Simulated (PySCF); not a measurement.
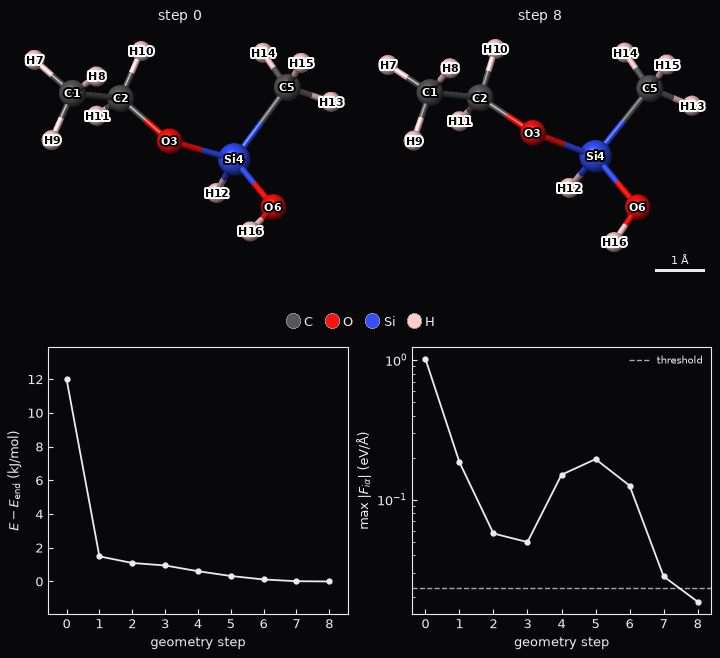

First and last geometry of a relaxation of C$_{3}$H$_{10}$O$_{2}$Si, with the history of the run. A ball-and-stick model, seen at a tilt.

The start comes from GFN2-xTB.

Computed with PBE0-D3(BJ)/def2-SVP geometry optimisation, gas phase (PySCF 2.14.0, density-fitted response routines). 

What do the curves and the structures tell?

Answer. It converged. After 8 geometry steps the energy has fallen by 12.0 kJ/mol. The largest force component goes from 1 to 0.019 eV/Å. The largest move after the best rigid fit is that of H16, 0.34 Å. Largest moves by element: H 0.34 Å, O 0.25 Å, Si 0.10 Å, C 0.06 Å. Some distances before and after: Si4–C5 1.896 → 1.857 Å, O3–Si4 1.629 → 1.666 Å, Si4–O6 1.622 → 1.657 Å, Si4–H12 1.467 → 1.500 Å. Bond angles that change, for instance: Si4–O6–H16 119.2° → 116.0°, C2–O3–Si4 128.3° → 125.1°, O3–Si4–O6 104.1° → 107.1°. Among other motions, groups turn about Si4–O6 by about 25°. The run took roughly 60 core-seconds on a shared host.

```
step  E − E(0), kJ/mol  largest force component, eV/Å
   0              0.00                         1.0186
   1            -10.52                         0.1856
   2            -10.91                         0.0573
   3            -11.06                         0.0497
   4            -11.40                         0.1509
   5            -11.69                         0.1952
   6            -11.89                         0.1261
   7            -12.00                         0.0282
   8            -12.01                         0.0186
```
